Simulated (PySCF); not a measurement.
## Geometry relaxation, with input and output: BOF (charge +1)

The run: geometry relaxation of BOF, charge +1, multiplicity 2. Method and program: B3LYP/6-31G*, UKS (PySCF 2.14.0).

The atoms were displaced at random from an optimised geometry. The geometry is that of the parent species in another charge or spin state. Figures and captions count atoms from 1; the log counts them from 0 in places.

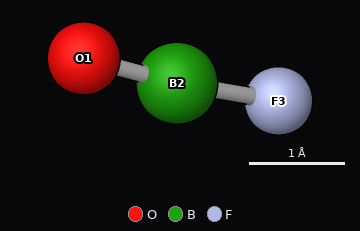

The structure as given in the input (ball-and-stick view, seen at a tilt; atoms are numbered from 1 in the order of the input). Bond lengths as drawn: B–F 1.30 Å and B–O 1.19 Å.

### Input file (calc.py)
```python
import numpy
from pyscf import gto, dft, symm
from pyscf.hessian import thermo
from pyscf.geomopt.geometric_solver import kernel as optimise

mol = gto.M(
    atom='O 1.000436 -0.529929 0.495436; B 0.066535 -0.005231 -0.022170; F -0.993429 0.579985 -0.491397',
    verbose=3,
    basis='6-31g*',
    charge=1,
    max_memory=1860,
    spin=1,
)

calc0 = dft.UKS(mol)
calc0.xc = 'b3lyp'
calc0.grids.level = 4
calc0.conv_tol = 1e-10
calc0 = calc0.newton()
converged, mol_eq = optimise(calc0, maxsteps=80)
print('converged:', converged)
print(mol_eq.tostring())

calc0.reset(mol_eq)
mol = mol_eq
calc0.kernel()
e_tot = calc0.e_tot
print('E = %.10f Eh' % e_tot)
hess = calc0.Hessian().kernel()
modes = thermo.harmonic_analysis(mol, hess)
print('frequencies (1/cm)', numpy.round(modes['freq_wavenumber'], 1))
symm.geom.TOLERANCE = 1e-3  # for the symmetry number
th = thermo.thermo(calc0, modes['freq_au'], 298.15, 101325)
thermo.dump_thermo(mol, th)
```

Run as:
```bash
OMP_NUM_THREADS=1 python calc.py
```

### Log
```
#|     Arguments passed to driver run_optimizer():      |#
customengine              <pyscf.geomopt.geometric_solver.PySCFEngine object>
maxiter                   80
----------------------------------------------------------
Custom engine selected.
Bonds will be generated from interatomic distances less than 1.20 times sum of covalent radii
9 internal coordinates being used (instead of 9 Cartesians)
Internal coordinate system (atoms numbered from 1):
Distance 1-2
Distance 2-3
LinearAngleX 1-2-3
LinearAngleY 1-2-3
Translation-X 1-3
Translation-Y 1-3
Translation-Z 1-3
Rotation-A 1-3
Rotation-B 1-3
Rotation-C 1-3
<class 'geometric.internal.Distance'> : 2
<class 'geometric.internal.LinearAngle'> : 2
<class 'geometric.internal.TranslationX'> : 1
<class 'geometric.internal.TranslationY'> : 1
<class 'geometric.internal.TranslationZ'> : 1
<class 'geometric.internal.RotationA'> : 1
<class 'geometric.internal.RotationB'> : 1
<class 'geometric.internal.RotationC'> : 1
> ===== Optimization Info: ====
> Job type: Energy minimization
> Maximum number of optimization cycles: 80
> Initial / maximum trust radius (Angstrom): 0.100 / 0.300
> Convergence Criteria:
> Will converge when all 5 criteria are reached:
>  |Delta-E| < 1.00e-06
>  RMS-Grad  < 3.00e-04
>  Max-Grad  < 4.50e-04
>  RMS-Disp  < 1.20e-03
>  Max-Disp  < 1.80e-03
> === End Optimization Info ===

Geometry optimization cycle 1
Cartesian coordinates (Angstrom)
 Atom        New coordinates             dX        dY        dZ
   O   1.000436  -0.529929   0.495436    0.000000  0.000000  0.000000
   B   0.066535  -0.005231  -0.022170    0.000000  0.000000  0.000000
   F  -0.993429   0.579985  -0.491397    0.000000  0.000000  0.000000

WARN: Mole.unit (angstrom) is changed to Bohr

WARN: HOMO -0.482142237657535 >= LUMO -0.482142237657537

converged SCF energy = -199.503434322404  <S^2> = 0.75356802  2S+1 = 2.0035648
--------------- SecondOrderUKS_Scanner gradients ---------------
         x                y                z
0 O    -0.1411190648     0.0790713877    -0.0757998059
1 B     0.1922658039    -0.1071298740     0.0963251583
2 F    -0.0511334865     0.0280530598    -0.0204975540
----------------------------------------------
cycle 1: E = -199.503434322  dE = -199.503  norm(grad) = 0.305705
Step    0 : Gradient = 1.765e-01/2.403e-01 (rms/max) Energy = -199.5034343224
Hessian Eigenvalues: 5.00000e-02 5.00000e-02 5.00000e-02 ... 2.50000e-01 6.76035e-01 1.10172e+00

Geometry optimization cycle 2
Cartesian coordinates (Angstrom)
 Atom        New coordinates             dX        dY        dZ
   O   1.034755  -0.548567   0.509042    0.034319 -0.018638  0.013606
   B   0.027610   0.015695  -0.033345   -0.038925  0.020926 -0.011175
   F  -0.989244   0.577869  -0.494711    0.004185 -0.002116 -0.003314
converged SCF energy = -199.524371067522  <S^2> = 0.75269631  2S+1 = 2.0026945
--------------- SecondOrderUKS_Scanner gradients ---------------
         x                y                z
0 O    -0.0344297827     0.0191241435    -0.0167138924
1 B     0.0491980526    -0.0271373824     0.0216096801
2 F    -0.0147571858     0.0080106362    -0.0048670711
----------------------------------------------
cycle 2: E = -199.524371068  dE = -0.0209367  norm(grad) = 0.0758946
Step    1 : Displace = 3.569e-02/4.537e-02 (rms/max) Trust = 1.000e-01 (=) Grad = 4.382e-02/6.020e-02 (rms/max) E (change) = -199.5243710675 (-2.094e-02) Quality = 1.207
Hessian Eigenvalues: 4.99999e-02 5.00000e-02 5.00000e-02 ... 2.48478e-01 6.14422e-01 9.17398e-01

Geometry optimization cycle 3
Cartesian coordinates (Angstrom)
 Atom        New coordinates             dX        dY        dZ
   O   1.046334  -0.554265   0.510172    0.011579 -0.005698  0.001130
   B   0.011863   0.023562  -0.031808   -0.015747  0.007867  0.001537
   F  -0.985545   0.575811  -0.498592    0.003699 -0.002058 -0.003881
converged SCF energy = -199.52605642146  <S^2> = 0.75262957  2S+1 = 2.0026278
--------------- SecondOrderUKS_Scanner gradients ---------------
         x                y                z
0 O    -0.0097085093     0.0053112195    -0.0038994797
1 B     0.0062095324    -0.0032738714     0.0010289954
2 F     0.0035033478    -0.0020334064     0.0028968264
----------------------------------------------
cycle 3: E = -199.526056421  dE = -0.00168535  norm(grad) = 0.0145878
Step    2 : Displace = 1.306e-02/1.756e-02 (rms/max) Trust = 1.414e-01 (+) Grad = 8.422e-03/1.173e-02 (rms/max) E (change) = -199.5260564215 (-1.685e-03) Quality = 1.162
Hessian Eigenvalues: 4.99973e-02 5.00000e-02 5.00000e-02 ... 2.37864e-01 6.41898e-01 7.71602e-01

Geometry optimization cycle 4
Cartesian coordinates (Angstrom)
 Atom        New coordinates             dX        dY        dZ
   O   1.053585  -0.557546   0.510459    0.007251 -0.003281  0.000287
   B   0.007378   0.025355  -0.027416   -0.004485  0.001794  0.004392
   F  -0.988532   0.577160  -0.504417   -0.002987  0.001349 -0.005825
converged SCF energy = -199.52622266099  <S^2> = 0.75265261  2S+1 = 2.0026509
--------------- SecondOrderUKS_Scanner gradients ---------------
         x                y                z
0 O    -0.0012842998     0.0006430390     0.0000708573
1 B     0.0007941077    -0.0003112995    -0.0010812497
2 F     0.0004896905    -0.0003226375     0.0010314264
----------------------------------------------
cycle 4: E = -199.526222661  dE = -0.00016624  norm(grad) = 0.00231782
Step    3 : Displace = 7.056e-03/8.169e-03 (rms/max) Trust = 2.000e-01 (+) Grad = 1.338e-03/1.438e-03 (rms/max) E (change) = -199.5262226610 (-1.662e-04) Quality = 1.183
Hessian Eigenvalues: 4.99623e-02 5.00000e-02 5.00000e-02 ... 2.37864e-01 6.64608e-01 7.45836e-01

Geometry optimization cycle 5
Cartesian coordinates (Angstrom)
 Atom        New coordinates             dX        dY        dZ
   O   1.055669  -0.558029   0.509574    0.002084 -0.000483 -0.000885
   B   0.005470   0.025900  -0.024238   -0.001908  0.000544  0.003178
   F  -0.988711   0.576736  -0.507631   -0.000179 -0.000424 -0.003213
converged SCF energy = -199.526236982891  <S^2> = 0.75265805  2S+1 = 2.0026563
--------------- SecondOrderUKS_Scanner gradients ---------------
         x                y                z
0 O     0.0004264972    -0.0002856556     0.0006703086
1 B    -0.0002146863     0.0002039412    -0.0010567638
2 F    -0.0002156741     0.0000942962     0.0004029276
----------------------------------------------
cycle 5: E = -199.526236983  dE = -1.43219e-05  norm(grad) = 0.00146116
Step    4 : Displace = 3.073e-03/4.040e-03 (rms/max) Trust = 2.828e-01 (+) Grad = 8.436e-04/1.097e-03 (rms/max) E (change) = -199.5262369829 (-1.432e-05) Quality = 1.323
Hessian Eigenvalues: 4.91411e-02 5.00000e-02 5.00000e-02 ... 2.37864e-01 6.80642e-01 9.51744e-01

Geometry optimization cycle 6
Cartesian coordinates (Angstrom)
 Atom        New coordinates             dX        dY        dZ
   O   1.056735  -0.557755   0.508485    0.001066  0.000274 -0.001089
   B   0.004004   0.026133  -0.021113   -0.001466  0.000234  0.003125
   F  -0.988136   0.575535  -0.510718    0.000575 -0.001200 -0.003088
converged SCF energy = -199.526243156067  <S^2> = 0.75265898  2S+1 = 2.0026572
--------------- SecondOrderUKS_Scanner gradients ---------------
         x                y                z
0 O     0.0007682689    -0.0004521138     0.0005784674
1 B    -0.0004550267     0.0002912176    -0.0006408104
2 F    -0.0003202446     0.0001766006     0.0000736385
----------------------------------------------
cycle 6: E = -199.526243156  dE = -6.17318e-06  norm(grad) = 0.0014039
Step    5 : Displace = 2.725e-03/3.841e-03 (rms/max) Trust = 3.000e-01 (+) Grad = 8.105e-04/1.063e-03 (rms/max) E (change) = -199.5262431561 (-6.173e-06) Quality = 1.371
Hessian Eigenvalues: 4.44355e-02 5.00000e-02 5.00000e-02 ... 2.37864e-01 6.60567e-01 9.13795e-01

Geometry optimization cycle 7
Cartesian coordinates (Angstrom)
 Atom        New coordinates             dX        dY        dZ
   O   1.057130  -0.557001   0.507838    0.000395  0.000753 -0.000647
   B   0.003181   0.026030  -0.018829   -0.000823 -0.000103  0.002284
   F  -0.987301   0.573843  -0.513346    0.000835 -0.001693 -0.002627
converged SCF energy = -199.526245608355  <S^2> = 0.75265759  2S+1 = 2.0026558
--------------- SecondOrderUKS_Scanner gradients ---------------
         x                y                z
0 O     0.0003690025    -0.0002137930     0.0001858653
1 B    -0.0002341992     0.0001351104    -0.0001350419
2 F    -0.0001440676     0.0000964133    -0.0000439490
----------------------------------------------
cycle 7: E = -199.526245608  dE = -2.45229e-06  norm(grad) = 0.000582871
Step    6 : Displace = 2.009e-03/2.816e-03 (rms/max) Trust = 3.000e-01 (=) Grad = 3.365e-04/4.652e-04 (rms/max) E (change) = -199.5262456084 (-2.452e-06) Quality = 1.137
Hessian Eigenvalues: 4.02747e-02 5.00000e-02 5.00000e-02 ... 2.37864e-01 6.12578e-01 7.86554e-01

Geometry optimization cycle 8
Cartesian coordinates (Angstrom)
 Atom        New coordinates             dX        dY        dZ
   O   1.057125  -0.556462   0.508138   -0.000004  0.000539  0.000300
   B   0.003253   0.025752  -0.018594    0.000073 -0.000278  0.000234
   F  -0.986973   0.572793  -0.514252    0.000328 -0.001050 -0.000906
converged SCF energy = -199.526245825683  <S^2> = 0.75265657  2S+1 = 2.0026548
--------------- SecondOrderUKS_Scanner gradients ---------------
         x                y                z
0 O     0.0000562753    -0.0000385847     0.0000057213
1 B    -0.0000417231     0.0000245715     0.0000109527
2 F    -0.0000243698     0.0000320400    -0.0000106715
----------------------------------------------
cycle 8: E = -199.526245826  dE = -2.17328e-07  norm(grad) = 9.42724e-05
```

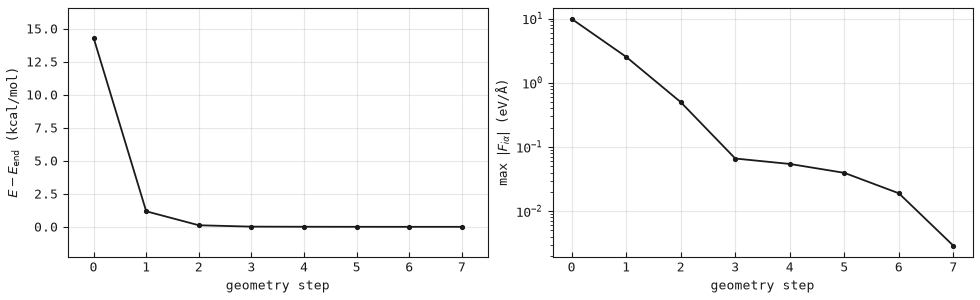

Progress of the relaxation, step by step (steps are counted from 0).

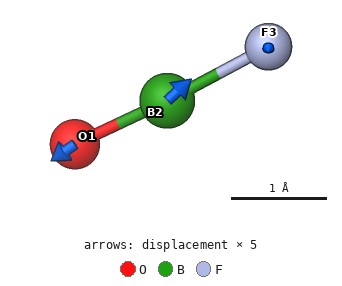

The starting structure with the displacements as blue arrows, magnified 5 times (ball-and-stick view, seen at a tilt). The two geometries are laid on each other by the best rigid fit. Over 7 geometry steps the energy falls by 14.3 kcal/mol. The largest force component goes from 9.9 to 0.0029 eV/Å. The atom that moves furthest after the best rigid fit is B2 (0.071 Å). Largest moves by element: B 0.071 Å, O 0.065 Å, F 0.017 Å. Among the contacts that change: O1–B2 1.190 → 1.314 Å, B2–F3 1.299 → 1.235 Å. Among the angles that change: O1–B2–F3 175.4° → 180.0°. (Atoms are counted from 1 in the order of the input.)

```
Step    7 : Displace = 2.231e-04/2.989e-04 (rms/max) Trust = 3.000e-01 (=) Grad = 5.443e-05/6.847e-05 (rms/max) E (change) = -199.5262458257 (-2.173e-07) Quality = 0.899
Hessian Eigenvalues: 4.02747e-02 5.00000e-02 5.00000e-02 ... 2.37864e-01 6.12578e-01 7.86554e-01
Converged! =D

converged: True
O           1.05712547       -0.55646215        0.50813837
B           0.00325311        0.02575242       -0.01859425
F          -0.98697297        0.57279312       -0.51425213

WARN: HOMO -0.443525468170005 >= LUMO -0.443525468170005

converged SCF energy = -199.526245875152  <S^2> = 0.75265661  2S+1 = 2.0026549
E = -199.5262458752 Eh
frequencies (1/cm) [ 377.2  421.5  979.  1957.2]
temperature 298.1500 [K]
pressure 101325.00 [Pa]
Rotational constants [GHz] 502939668.81702 8.94744 8.94744
Symmetry number 1
Zero-point energy (ZPE) 0.00851 [Eh]   22339.539 [J/mol]
                           tot       elec      trans        rot        vib
Entropy [J/mol/K]       233.460      5.763    156.443     62.715      8.539
Cv [J/mol/K]             34.832      0.000     12.472      8.314     14.046
Cp [J/mol/K]             43.147      0.000     20.786      8.314     14.046
Internal energy [J/mol]                      3718.434   2478.956  24077.385
Internal energy [Eh]   -199.51471  -199.52625
Enthalpy [J/mol]                             6197.391   2478.956  24077.385
Enthalpy [Eh]          -199.51377
Gibbs free energy [J/mol]                  -40446.126 -16219.664  21531.594
Gibbs free energy [Eh] -199.54028
```

### Trajectory as extended XYZ (Å, eV, eV/Å), 8 frames, from step=0 to step=7
```
3
Properties=species:S:1:pos:R:3:forces:R:3 step=0 energy=-5428.76501
O     1.0004   -0.5299    0.4954    7.2566  -4.0660   3.8978
B     0.0665   -0.0052   -0.0222   -9.8867   5.5088  -4.9532
F    -0.9934    0.5800   -0.4914    2.6294  -1.4425   1.0540
3
Properties=species:S:1:pos:R:3:forces:R:3 step=1 energy=-5429.33473
O     1.0348   -0.5486    0.5090    1.7705  -0.9834   0.8595
B     0.0276    0.0157   -0.0333   -2.5299   1.3955  -1.1112
F    -0.9892    0.5779   -0.4947    0.7588  -0.4119   0.2503
3
Properties=species:S:1:pos:R:3:forces:R:3 step=2 energy=-5429.38059
O     1.0463   -0.5543    0.5102    0.4992  -0.2731   0.2005
B     0.0119    0.0236   -0.0318   -0.3193   0.1683  -0.0529
F    -0.9855    0.5758   -0.4986   -0.1801   0.1046  -0.1490
3
Properties=species:S:1:pos:R:3:forces:R:3 step=3 energy=-5429.38511
O     1.0536   -0.5575    0.5105    0.0660  -0.0331  -0.0036
B     0.0074    0.0254   -0.0274   -0.0408   0.0160   0.0556
F    -0.9885    0.5772   -0.5044   -0.0252   0.0166  -0.0530
3
Properties=species:S:1:pos:R:3:forces:R:3 step=4 energy=-5429.38550
O     1.0557   -0.5580    0.5096   -0.0219   0.0147  -0.0345
B     0.0055    0.0259   -0.0242    0.0110  -0.0105   0.0543
F    -0.9887    0.5767   -0.5076    0.0111  -0.0048  -0.0207
3
Properties=species:S:1:pos:R:3:forces:R:3 step=5 energy=-5429.38567
O     1.0567   -0.5578    0.5085   -0.0395   0.0232  -0.0297
B     0.0040    0.0261   -0.0211    0.0234  -0.0150   0.0330
F    -0.9881    0.5755   -0.5107    0.0165  -0.0091  -0.0038
3
Properties=species:S:1:pos:R:3:forces:R:3 step=6 energy=-5429.38574
O     1.0571   -0.5570    0.5078   -0.0190   0.0110  -0.0096
B     0.0032    0.0260   -0.0188    0.0120  -0.0069   0.0069
F    -0.9873    0.5738   -0.5133    0.0074  -0.0050   0.0023
3
Properties=species:S:1:pos:R:3:forces:R:3 step=7 energy=-5429.38574
O     1.0571   -0.5565    0.5081   -0.0029   0.0020  -0.0003
B     0.0033    0.0258   -0.0186    0.0021  -0.0013  -0.0006
F    -0.9870    0.5728   -0.5143    0.0013  -0.0016   0.0005
```

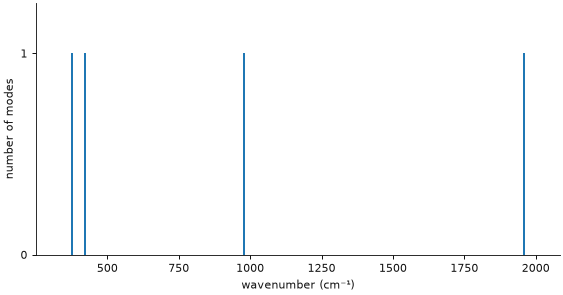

Harmonic vibrational wavenumbers from the force constants; neighbouring modes closer than 7 cm⁻¹ are counted in one stick. 4 modes from 377 to 1957 cm⁻¹, none imaginary.

### Results in brief

| quantity | value |
| --- | --- |
| outcome | converged |
| total energy | −199.526246 hartree |
| basis functions | 42 |
| ⟨S²⟩ | 0.753 |
| zero-point energy | 0.008509 hartree |
| wavenumbers, lowest and highest | 377 and 1957 cm⁻¹ |
| hardware | 1 thread of Arm Neoverse V1, 24 GiB of memory available, shared host |
| wall time | 84 s |
| peak memory | 0.8 GiB |

### Notes

The record of the run, not the program, notes: dipole of an ion depends on the origin.
